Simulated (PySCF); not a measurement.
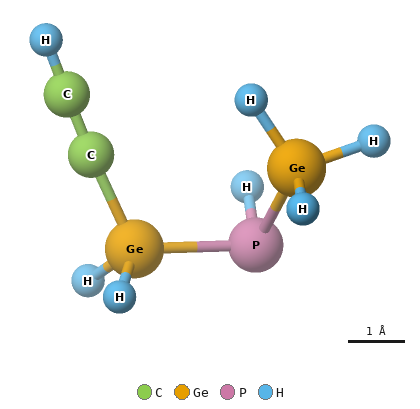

Fig. 1: The starting structure (ball-and-stick view, seen at a tilt). Sticks mark near contacts.

**C2H7Ge2P: geometry relaxation**

The run: geometry relaxation of C2H7Ge2P, SMILES C#[C][GeH2][PH][GeH3]. Method and program: PBE0-D3(BJ)/def2-SVP geometry optimisation, gas phase (PySCF 2.14.0).

## Input file
```
{"job": {"xc": "PBE0", "basis": "def2-SVP", "d3": "d3bj", "grid": 1, "shake": 0.01, "kind": "geom"}, "charge": 0, "multiplicity": 1}
C      2.027160     1.619210    -0.762820
C      1.671090     0.500230    -0.571430
Ge     1.039850    -1.257270    -0.193520
P     -0.723680    -1.356240     1.231120
Ge    -2.015690     0.261470     0.204700
H      2.315590     2.637080    -0.960940
H      0.791240    -1.911310    -1.512700
H      2.239490    -1.984250     0.432060
H     -0.193440    -0.464270     2.158980
H     -3.140400     0.644670     1.147330
H     -1.323130     1.539650    -0.154800
H     -2.648370    -0.257240    -1.027010
```

The first line tells a small driver script what to run in PySCF; the rest is the geometry in Å.

Command:
```bash
OMP_NUM_THREADS=1 python <driver script> task.json out
```

## What the program printed
```
step   0  E = -4574.28183668  max force = 0.057425
step   1  E = -4574.28879605  max force = 0.006044
step   2  E = -4574.28931567  max force = 0.001889
step   3  E = -4574.28935460  max force = 0.001245
step   4  E = -4574.28939163  max force = 0.000652
step   5  E = -4574.28941223  max force = 0.000605
step   6  E = -4574.28943874  max force = 0.000634
step   7  E = -4574.28945890  max force = 0.000810
step   8  E = -4574.28947736  max force = 0.000772
step   9  E = -4574.28949369  max force = 0.000597
step  10  E = -4574.28950938  max force = 0.000390
step  11  E = -4574.28952006  max force = 0.000391
optimisation converged
```

## Trajectory as extended XYZ (Å, eV, eV/Å), 12 frames, from step=0 to step=11
```
12
Properties=species:S:1:pos:R:3:forces:R:3 step=0 energy=-124472.54882
C     2.0272    1.6192   -0.7628    0.8259   2.9529  -0.5759
C     1.6711    0.5002   -0.5714   -1.0426  -2.7607   0.5949
Ge    1.0398   -1.2573   -0.1935    1.1385   0.3309   0.2240
P    -0.7237   -1.3562    1.2311   -0.8016  -0.5786  -0.2746
Ge   -2.0157    0.2615    0.2047   -0.0466   0.1297   0.7028
H     2.3156    2.6371   -0.9609    0.0622  -0.0602   0.0337
H     0.7912   -1.9113   -1.5127   -0.4171  -0.3818  -0.6785
H     2.2395   -1.9843    0.4321   -0.0029  -0.0862   0.1557
H    -0.1934   -0.4643    2.1590    0.4097   0.5005   0.5280
H    -3.1404    0.6447    1.1473   -0.3068  -0.0093   0.3917
H    -1.3231    1.5396   -0.1548    0.5817   0.5789  -0.1284
H    -2.6484   -0.2572   -1.0270   -0.4005  -0.6160  -0.9736
12
Properties=species:S:1:pos:R:3:forces:R:3 step=1 energy=-124472.73820
C     2.2263    1.8096   -0.7372   -0.1613  -0.2189   0.0839
C     1.8533    0.6662   -0.5425    0.1815   0.1170  -0.0770
Ge    1.3150   -1.1266   -0.2061   -0.2127  -0.0940  -0.1677
P    -0.5476   -1.2300    1.1897    0.0925   0.0453   0.1291
Ge   -1.8757    0.4096    0.2092   -0.0674   0.1197  -0.2829
H     2.5383    2.8239   -0.8977    0.0423   0.0857  -0.0361
H     0.9522   -1.8080   -1.5535    0.0811   0.1309   0.2242
H     2.4736   -1.8730    0.4782   -0.0217   0.0311  -0.0240
H     0.0151   -0.3341    2.1620   -0.0475  -0.1057  -0.0908
H    -3.0085    0.7344    1.2161    0.1282  -0.0424  -0.1228
H    -1.0850    1.7034   -0.1354   -0.1629  -0.2231   0.0533
H    -2.4966   -0.1969   -1.0894    0.1477   0.1543   0.3108
12
Properties=species:S:1:pos:R:3:forces:R:3 step=2 energy=-124472.75234
C     2.2084    1.8112   -0.7398   -0.0625   0.0376   0.0247
C     1.8441    0.6668   -0.5438    0.0971  -0.0176  -0.0290
Ge    1.3006   -1.1240   -0.2040   -0.0850   0.0078   0.0147
P    -0.5492   -1.2384    1.2000    0.0158  -0.0076   0.0247
Ge   -1.8568    0.4094    0.2058    0.0056   0.0102  -0.0484
H     2.5176    2.8282   -0.9076    0.0085  -0.0204  -0.0113
H     0.9413   -1.7925   -1.5401    0.0020   0.0064  -0.0066
H     2.4638   -1.8681    0.4686    0.0189   0.0016   0.0019
H     0.0146   -0.3535    2.1721    0.0024  -0.0171  -0.0051
H    -2.9897    0.7371    1.1936   -0.0157   0.0000   0.0101
H    -1.0717    1.6878   -0.1323   -0.0029  -0.0026   0.0064
H    -2.4626   -0.1855   -1.0793    0.0157   0.0017   0.0178
12
Properties=species:S:1:pos:R:3:forces:R:3 step=3 energy=-124472.75340
C     2.2004    1.8130   -0.7422   -0.0490   0.0289   0.0136
C     1.8437    0.6666   -0.5449    0.0640  -0.0277  -0.0135
Ge    1.2955   -1.1232   -0.2024   -0.0287   0.0087   0.0199
P    -0.5495   -1.2413    1.2056   -0.0015  -0.0062   0.0020
Ge   -1.8503    0.4104    0.2063   -0.0002   0.0063   0.0085
H     2.5070    2.8295   -0.9153    0.0099  -0.0063  -0.0074
H     0.9336   -1.7874   -1.5392   -0.0053  -0.0032  -0.0137
H     2.4633   -1.8675    0.4641    0.0044   0.0025  -0.0030
H     0.0156   -0.3621    2.1806    0.0089  -0.0002   0.0038
H    -2.9914    0.7359    1.1864   -0.0079  -0.0012   0.0015
H    -1.0635    1.6885   -0.1239    0.0062   0.0107   0.0047
H    -2.4441   -0.1837   -1.0819   -0.0009  -0.0122  -0.0163
12
Properties=species:S:1:pos:R:3:forces:R:3 step=4 energy=-124472.75440
C     2.1866    1.8150   -0.7478   -0.0226   0.0122  -0.0039
C     1.8458    0.6642   -0.5478    0.0161  -0.0199   0.0059
Ge    1.2906   -1.1232   -0.1998    0.0225   0.0037   0.0005
P    -0.5488   -1.2440    1.2134   -0.0140   0.0063  -0.0098
Ge   -1.8413    0.4135    0.2096   -0.0017  -0.0051   0.0335
H     2.4874    2.8314   -0.9302    0.0056   0.0023   0.0013
H     0.9211   -1.7820   -1.5378   -0.0070  -0.0070  -0.0051
H     2.4638   -1.8693    0.4563   -0.0074  -0.0022  -0.0020
H     0.0191   -0.3732    2.1939    0.0096   0.0100   0.0029
H    -2.9994    0.7286    1.1739   -0.0013  -0.0034  -0.0052
H    -1.0535    1.6958   -0.1003    0.0050   0.0106   0.0042
H    -2.4108   -0.1784   -1.0902   -0.0049  -0.0077  -0.0224
12
Properties=species:S:1:pos:R:3:forces:R:3 step=5 energy=-124472.75496
C     2.1748    1.8154   -0.7535   -0.0037  -0.0012  -0.0115
C     1.8479    0.6609   -0.5513   -0.0083  -0.0076   0.0127
Ge    1.2904   -1.1251   -0.1990    0.0311  -0.0014  -0.0129
P    -0.5466   -1.2438    1.2171   -0.0141   0.0124  -0.0025
Ge   -1.8356    0.4170    0.2137    0.0009  -0.0101   0.0240
H     2.4695    2.8327   -0.9411    0.0009   0.0055   0.0057
H     0.9141   -1.7827   -1.5361   -0.0033  -0.0057   0.0018
H     2.4648   -1.8737    0.4523   -0.0098  -0.0030  -0.0002
H     0.0232   -0.3774    2.2005    0.0074   0.0086  -0.0022
H    -3.0086    0.7180    1.1644    0.0004  -0.0047  -0.0054
H    -1.0499    1.7060   -0.0748    0.0007   0.0059   0.0043
H    -2.3837   -0.1689   -1.0988   -0.0022   0.0013  -0.0137
12
Properties=species:S:1:pos:R:3:forces:R:3 step=6 energy=-124472.75568
C     2.1544    1.8142   -0.7642    0.0216  -0.0142  -0.0156
C     1.8497    0.6542   -0.5584   -0.0326   0.0096   0.0137
Ge    1.2928   -1.1303   -0.1990    0.0211  -0.0090  -0.0220
P    -0.5417   -1.2416    1.2210   -0.0101   0.0128   0.0125
Ge   -1.8265    0.4237    0.2207    0.0048  -0.0102   0.0006
H     2.4373    2.8339   -0.9568   -0.0061   0.0064   0.0085
H     0.9070   -1.7904   -1.5329    0.0035  -0.0017   0.0076
H     2.4665   -1.8819    0.4491   -0.0058  -0.0017   0.0022
H     0.0316   -0.3795    2.2068    0.0052   0.0031  -0.0090
H    -3.0242    0.6960    1.1489    0.0004  -0.0053  -0.0032
H    -1.0479    1.7258   -0.0273   -0.0044  -0.0008   0.0040
H    -2.3385   -0.1458   -1.1146    0.0025   0.0112   0.0007
12
Properties=species:S:1:pos:R:3:forces:R:3 step=7 energy=-124472.75623
C     2.1342    1.8114   -0.7757    0.0364  -0.0179  -0.0120
C     1.8478    0.6472   -0.5664   -0.0417   0.0193   0.0072
Ge    1.2957   -1.1368   -0.1999    0.0039  -0.0133  -0.0174
P    -0.5368   -1.2389    1.2240   -0.0058   0.0058   0.0212
Ge   -1.8176    0.4306    0.2273    0.0054  -0.0035  -0.0166
H     2.4053    2.8340   -0.9701   -0.0098   0.0041   0.0068
H     0.9042   -1.8029   -1.5291    0.0073   0.0014   0.0073
H     2.4682   -1.8885    0.4495    0.0008   0.0014   0.0027
H     0.0407   -0.3786    2.2092    0.0050  -0.0016  -0.0113
H    -3.0385    0.6724    1.1332   -0.0009  -0.0041  -0.0009
H    -1.0481    1.7457    0.0221   -0.0058  -0.0043   0.0036
H    -2.2945   -0.1169   -1.1307    0.0052   0.0127   0.0092
12
Properties=species:S:1:pos:R:3:forces:R:3 step=8 energy=-124472.75674
C     2.1132    1.8062   -0.7897    0.0397  -0.0145  -0.0023
C     1.8410    0.6395   -0.5762   -0.0387   0.0212  -0.0038
Ge    1.2975   -1.1449   -0.2009   -0.0121  -0.0131  -0.0038
P    -0.5326   -1.2364    1.2276   -0.0016  -0.0042   0.0210
Ge   -1.8076    0.4386    0.2341    0.0029   0.0067  -0.0240
H     2.3722    2.8321   -0.9840   -0.0096   0.0002   0.0013
H     0.9043   -1.8207   -1.5245    0.0072   0.0030   0.0031
H     2.4700   -1.8923    0.4528    0.0072   0.0047   0.0017
H     0.0511   -0.3765    2.2094    0.0058  -0.0049  -0.0089
H    -3.0531    0.6464    1.1145   -0.0025  -0.0014   0.0006
H    -1.0493    1.7667    0.0781   -0.0042  -0.0048   0.0037
H    -2.2462   -0.0802   -1.1480    0.0059   0.0072   0.0113
12
Properties=species:S:1:pos:R:3:forces:R:3 step=9 energy=-124472.75718
C     2.0951    1.7991   -0.8061    0.0307  -0.0061   0.0088
C     1.8292    0.6319   -0.5871   -0.0271   0.0144  -0.0137
Ge    1.2962   -1.1533   -0.2011   -0.0180  -0.0080   0.0107
P    -0.5311   -1.2351    1.2326    0.0014  -0.0109   0.0116
Ge   -1.7977    0.4474    0.2410   -0.0013   0.0139  -0.0187
H     2.3449    2.8272   -1.0008   -0.0052  -0.0035  -0.0057
H     0.9052   -1.8405   -1.5188    0.0030   0.0021  -0.0021
H     2.4714   -1.8914    0.4582    0.0095   0.0063   0.0002
H     0.0612   -0.3757    2.2094    0.0062  -0.0056  -0.0025
H    -3.0676    0.6222    1.0934   -0.0035   0.0014   0.0006
H    -1.0504    1.7865    0.1368   -0.0006  -0.0024   0.0041
H    -2.1961   -0.0398   -1.1641    0.0048  -0.0015   0.0066
12
Properties=species:S:1:pos:R:3:forces:R:3 step=10 energy=-124472.75761
C     2.0761    1.7883   -0.8303    0.0137   0.0040   0.0169
C     1.8113    0.6226   -0.6022   -0.0125   0.0018  -0.0183
Ge    1.2903   -1.1627   -0.1993   -0.0122   0.0002   0.0200
P    -0.5325   -1.2350    1.2409    0.0034  -0.0110  -0.0030
Ge   -1.7851    0.4598    0.2506   -0.0056   0.0144  -0.0043
H     2.3192    2.8171   -1.0293    0.0016  -0.0058  -0.0117
H     0.9032   -1.8642   -1.5100   -0.0038  -0.0010  -0.0055
H     2.4722   -1.8860    0.4650    0.0071   0.0054  -0.0009
H     0.0718   -0.3791    2.2130    0.0050  -0.0046   0.0052
H    -3.0865    0.5956    1.0620   -0.0031   0.0036  -0.0009
H    -1.0512    1.8094    0.2142    0.0036   0.0015   0.0044
H    -2.1283    0.0127   -1.1814    0.0028  -0.0088  -0.0020
12
Properties=species:S:1:pos:R:3:forces:R:3 step=11 energy=-124472.75790
C     2.0463    1.7697   -0.8724   -0.0055   0.0113   0.0186
C     1.7828    0.6072   -0.6272    0.0002  -0.0101  -0.0143
Ge    1.2779   -1.1763   -0.1942    0.0024   0.0080   0.0201
P    -0.5374   -1.2359    1.2559    0.0055  -0.0042  -0.0150
Ge   -1.7631    0.4821    0.2678   -0.0100   0.0063   0.0097
H     2.2822    2.7974   -1.0855    0.0084  -0.0063  -0.0140
H     0.8924   -1.8986   -1.4937   -0.0106  -0.0048  -0.0051
H     2.4715   -1.8773    0.4737    0.0009   0.0026  -0.0013
H     0.0852   -0.3912    2.2259    0.0019  -0.0025   0.0111
H    -3.1154    0.5581    1.0005   -0.0018   0.0045  -0.0031
H    -1.0542    1.8427    0.3448    0.0083   0.0045   0.0036
H    -2.0077    0.1005   -1.2024    0.0004  -0.0092  -0.0102
```

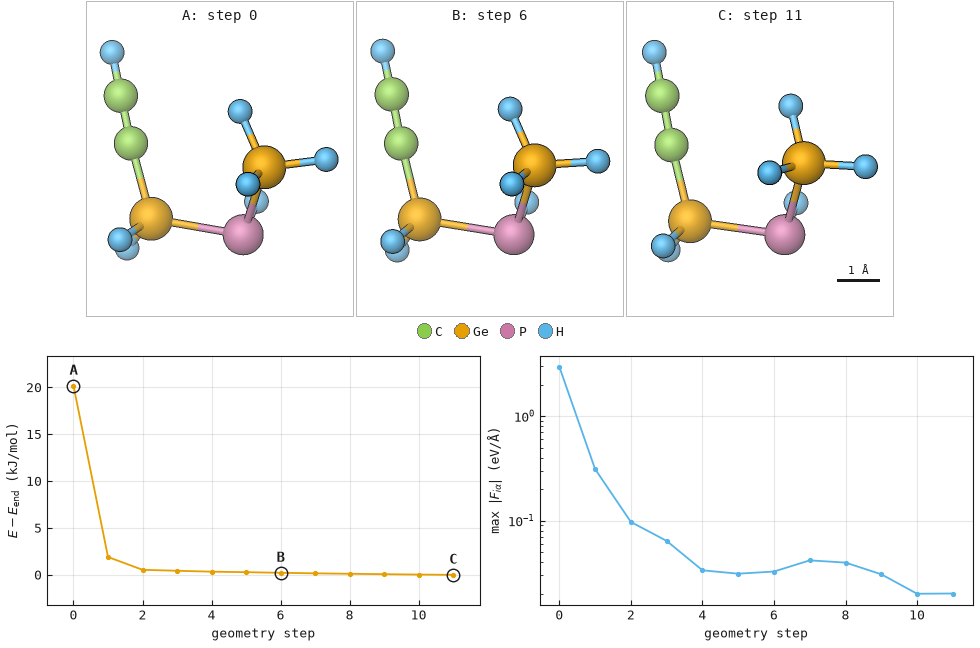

Fig. 2: Frames of the relaxation (ball-and-stick view, seen at a tilt) above the curves, on which the letters mark them (steps are counted from 0).

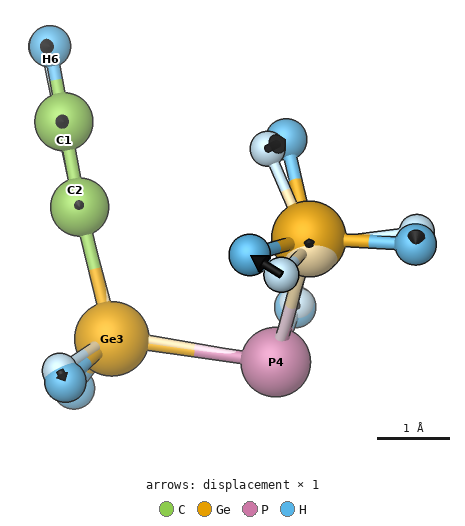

Fig. 3: Start (faint) and end (solid) with the displacements as black arrows, at true length (ball-and-stick view, seen at a tilt). The two geometries are laid on each other by the best rigid fit. Over 11 geometry steps the energy falls by 20.2 kJ/mol. Largest force component: 3 eV/Å at the start, 0.02 eV/Å at the end. The atom that moves furthest after the best rigid fit is H12 (0.55 Å). Largest moves by element: H 0.55 Å, C 0.20 Å, Ge 0.12 Å, P 0.04 Å. Among the contacts that change: Ge5–H12 1.479 → 1.538 Å, Ge3–P4 2.269 → 2.324 Å, Ge3–H7 1.493 → 1.536 Å, Ge5–H11 1.498 → 1.536 Å. Among the angles that change: P4–Ge3–H7 114.0° → 108.7°, H7–Ge3–H8 106.4° → 110.4°, C2–Ge3–H8 105.0° → 108.7°. (Atoms are counted from 1 in the order of the input.)

## Results in brief

- outcome: converged
- total energy: −4574.289520 hartree
- dipole moment: 1.06 D
- point group: C1
- hardware: 1 CPU thread, shared host
- wall time: 2.6 min
- peak memory: 0.64 GiB

Hardware used: one thread of Arm Neoverse V1. The machine was shared with other jobs.
